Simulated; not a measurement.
## Single-point calculation of LaMg3

System: LaMg3 (Fm-3m, 4 atoms in the cell).
Method: DFT PBEsol, scalar-relativistic, plane waves, PAW, no spin polarisation.

Figures and captions count atoms from 1; the log counts them from 0 in places.

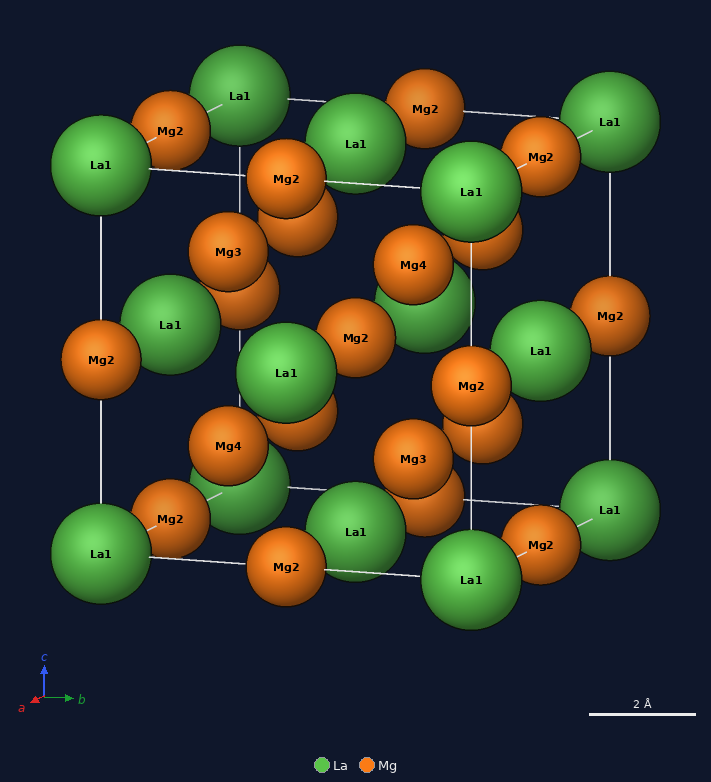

*The structure (spheres-only view of the cell 4 times as large as that of the calculation, set on its symmetry axes, seen slightly off an axis; atoms are numbered from 1 in the order of the input). An atom can appear more than once, as a periodic image.*

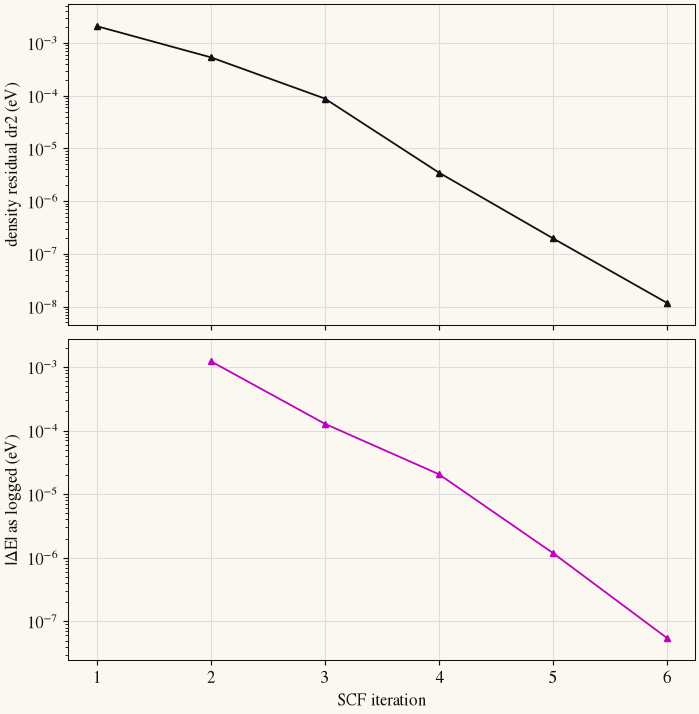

*Convergence of the self-consistent field: density residual dr2 and size of the energy change against the SCF iteration.*

The residual falls at every step.

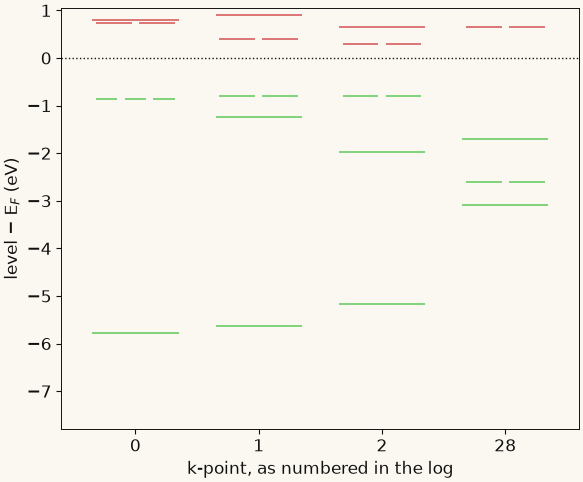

*Kohn–Sham levels near the Fermi level (dotted) at the few k-points that the log prints; levels within 0.02 eV of each other stand side by side.*

The system is metallic on the full mesh.

The input that produced these results follows, with the program's output.

Input
```yaml
crystal:
  lattice:
    - [0.0, 3.7464986578, 3.7464986578]
    - [3.7464986578, 0.0, 3.7464986578]
    - [3.7464986578, 3.7464986578, 0.0]
  atoms:
    - { symbol: La, position: [0.0, 0.0, 0.0] }
    - { symbol: Mg, position: [0.5, 0.5, 0.5] }
    - { symbol: Mg, position: [0.25, 0.25, 0.25] }
    - { symbol: Mg, position: [0.75, 0.75, 0.75] }
basis:
  ecutwfc: 420
  ecutrho_ratio: 4
kpoints:
  mp_grid: { grid: [8, 8, 8] }
hamiltonian:
  xc: pbesol
scf:
  occupations: { method: gaussian, width: 0.05 }
output:
  forces: true
  stress: true
  eigenvalues: true
```

Command:
```bash
dft run input.yaml --threads 4 --pin off --max-ram 9216MiB --backend cpu --events-out ev --progress --plain --runs-dir out
```

The program's output
```
Engine: dft, aarch64-unknown-linux-gnu
Pseudopotentials: kind: paw
Pseudopotential: La, paw, valence charge 11, recommended cutoff 420 eV (normal), La.paw
Pseudopotential: Mg, paw, valence charge 10, recommended cutoff 420 eV (normal), Mg.paw
Functional definition: PBEsol
  exchange = pbesol_x
  correlation = pbesol_c
Crystal: 4 atoms, lattice volume = 105.174 Å³
Basis set: ecut = 420 eV, 2085 PW (Γ), exchange–correlation on 72×72×72 points (8 copies of the dense FFT grid, shifted against one another)
Bands: 25, of which v1, the nominal top of the filled ones, is band 21 counted from 1 (20 counted from 0)
Symmetry: 48 space group operations
Space group: Fm-3m (ITA 225), of the structure as read, at distance tolerance 4.7e-5 Å
k-points: 29 of 512
Non-local potential: La, projectors of the file, l = 0: 3, l = 1: 2, l = 2: 2, l = 3: 3
Non-local potential: Mg, projectors of the file, l = 0: 3, l = 1: 2, l = 2: 1
PAW form: soft (Blöchl's): semilocal exchange-correlation on the pseudo side does not see the compensation charge
PAW frozen core: La, regenerated for the run's functional, and the local potential with it (the file was generated under x = pbe(κ = 0.804, μ = 0.2195149727645171), c = pbe(β = 0.06672455060314922))
PAW frozen core: Mg, regenerated for the run's functional, and the local potential with it (the file was generated under x = pbe(κ = 0.804, μ = 0.2195149727645171), c = pbe(β = 0.06672455060314922))
PAW one-centre angular grid: La, 590 points (default); XC on 64 Gauss nodes
PAW one-centre angular grid: Mg, 110 points (default); XC on 64 Gauss nodes
Initial density: superposition of atomic densities (neutral atoms: chi_scale 0, normalization atom), corrected by the library's trained network
Initial wavefunctions: pseudopotential atomic-orbital guess
Functional: x = pbesol(κ = 0.804, μ = 0.12345679012345678), c = pbesol(β = 0.046)
SCF iter   1: F=—  HF=-11897.929677 eV  |F-HF|=—  |Δ(HF+E_count)|=         —  Δρ=2.01e-3  dr2=2.09e-3  ethr=1.77e-3  ⟨swp⟩=5.3  Hψ=2874  notcnv=0
preconditioner: auto → Kerker (q_TF=auto, 2.332 Å⁻¹)  [metal: Δε(μ)=0.030 eV  Ē_g=3.260 eV  σ=0.050 eV  W_gap=0.31  n_scr=14 (ndim 8)  ℏωp=10.9 eV  f_vac=0.000  D(μ)=3.45/eV (n_scr^D=26)]
SCF iter   2: F=—  HF=-11897.928451 eV  |F-HF|=—  |Δ(HF+E_count)|=   1.23e-3  Δρ=8.80e-4  dr2=5.36e-4  ethr=5.10e-6  ⟨swp⟩=2.6  Hψ=1709  notcnv=0  defer=8
SCF iter   3: F=—  HF=-11897.928323 eV  |F-HF|=—  |Δ(HF+E_count)|=   1.28e-4  Δρ=2.52e-4  dr2=8.84e-5  ethr=1.31e-6  ⟨swp⟩=2.0  Hψ=1280  notcnv=0  defer=8
SCF iter   4: F=—  HF=-11897.928302 eV  |F-HF|=—  |Δ(HF+E_count)|=   2.06e-5  Δρ=4.21e-5  dr2=3.49e-6  ethr=2.16e-7  ⟨swp⟩=2.0  Hψ=848  notcnv=0  defer=8
SCF iter   5: F=—  HF=-11897.928301 eV  |F-HF|=—  |Δ(HF+E_count)|=   1.19e-6  Δρ=1.07e-5  dr2=1.98e-7  ethr=8.52e-9  ⟨swp⟩=2.0  Hψ=965  notcnv=0  defer=8
SCF iter   6: F=-11897.928301 eV  HF=-11897.928301 eV  |F-HF|=8.57e-9  |Δ(HF+E_count)|=   5.49e-8  Δρ=2.95e-6  dr2=1.18e-8  ethr=2.44e-10  ⟨swp⟩=7.7  Hψ=3075  notcnv=0
SCF 1 converged in 6 iterations: F = -11897.928301 eV  dr2 = 1.18e-8
  greatest PAW one-centre occupation: 1.000 electrons in one spin orbital (limit 2), on the Mg atom at site 3 (counted from 0), in its partial waves of l = 0
SCF converged after 6 iterations
Free energy (F): -11897.928301 eV
Harris-Foulkes:  -11897.928301 eV  (|F-HF|=8.57e-9)
Internal energy: -11897.923986 eV  (E = F + TS)
E sigma→0 (E₀):  -11897.926144 eV
Entropy (-TS):   -0.004315 eV (-1.079 meV/atom)
Fermi energy:    7.408836 eV
--- Per-component energies (eV) ---
  E_band       = -1094.072882
  E_kinetic    = 417.078280
  E_local      = -5233.605763  (includes V_loc(G=0)·N_el)
  E_nonlocal   = 385.365292
  E_hartree    = 1869.130030
  E_xc         = -222.633649
  E_vxc        = -256.512883  (∫ρ·V_xc dr)
  E_paw        = -6171.850614  (= ΣΔE_a)
  E_vpaw       = -144.659252  (= ΣTr[D̂ρ^β])
  E_aug_tail   = -0.000007  (compensation charges beyond the density's cutoff)
  E_ewald      = -2941.753652
  E_core_change = 0.346096  (= ΣΔE_core)
  E_smearing   = -0.004315  (= −TS)
  E_closure    = 0.000000  (closes the sum)
  Σ components = -11897.928301   (vs F -11897.928301, Δ=0.00e0)
--- Forces (eV/Å), atoms counted from 1 ---
  atom   1  La    -0.00000000     0.00000000     0.00000000
  atom   2  Mg     0.00000000    -0.00000000     0.00000000
  atom   3  Mg     0.00000000     0.00000000    -0.00000000
  atom   4  Mg    -0.00000000     0.00000000    -0.00000000
  max |Σ_I F_I| component: 1.27e-17 eV/Å
--- Stress (GPa, compression-positive) ---
       -0.958597       0.000000      -0.000000
        0.000000      -0.958597      -0.000000
       -0.000000       0.000000      -0.958597
  P = ⅓ Tr σ = -0.9586 GPa (-9.586 kbar)
--- Band table (eV; the first three rows and the last of 29) ---
  k-point 0: bands = ["-67.9397", "-67.9321", "-67.9320", "-34.8825", "-34.8825", "-34.8825", "-34.8769", "-34.8769", "-34.8769", "-34.8711", "-34.8711", "-34.8711", "-25.5087", "-9.2230", "-9.2230", "-9.2230", "1.6315", "6.5538", "6.5538", "6.5538", "8.1498", "8.1498", "8.2087", "8.5194", "8.5194"]
  k-point 1: bands = ["-67.9396", "-67.9321", "-67.9320", "-34.8827", "-34.8827", "-34.8827", "-34.8767", "-34.8767", "-34.8764", "-34.8715", "-34.8711", "-34.8711", "-25.5083", "-9.2339", "-9.2244", "-9.2244", "1.7886", "6.1716", "6.6073", "6.6073", "7.8130", "7.8130", "8.3110", "8.5415", "8.8152"]
  k-point 2: bands = ["-67.9396", "-67.9321", "-67.9321", "-34.8832", "-34.8832", "-34.8827", "-34.8763", "-34.8763", "-34.8756", "-34.8724", "-34.8710", "-34.8710", "-25.5073", "-9.2600", "-9.2279", "-9.2279", "2.2377", "5.4354", "6.6167", "6.6167", "7.7089", "7.7089", "8.0707", "8.8237", "9.0011"]
  k-point 28: bands = ["-67.9395", "-67.9322", "-67.9322", "-34.8853", "-34.8826", "-34.8826", "-34.8773", "-34.8745", "-34.8745", "-34.8721", "-34.8721", "-34.8709", "-25.5051", "-9.2707", "-9.2707", "-9.2491", "4.3159", "4.8074", "4.8074", "5.7147", "8.0581", "8.0581", "8.8435", "8.9821", "9.0194"]
```

Summary

| quantity | value |
| --- | --- |
| outcome | converged |
| space group (tolerance 0.01 Å) | Fm-3m (225) |
| electrons treated | 41 |
| free energy | −11897.9283 eV |
| Fermi energy | 7.409 eV |
| gap on the k-point mesh | none (metallic) |
| pressure | −0.96 GPa |
| largest force (length of the vector) | under 0.001 eV/Å |
| hardware | 4 threads of Arm Neoverse V1, 24 GiB of memory available, shared host |
| wall time | 1.4 s (CPU time 4.5 s) |
| peak memory | 0.42 GiB |
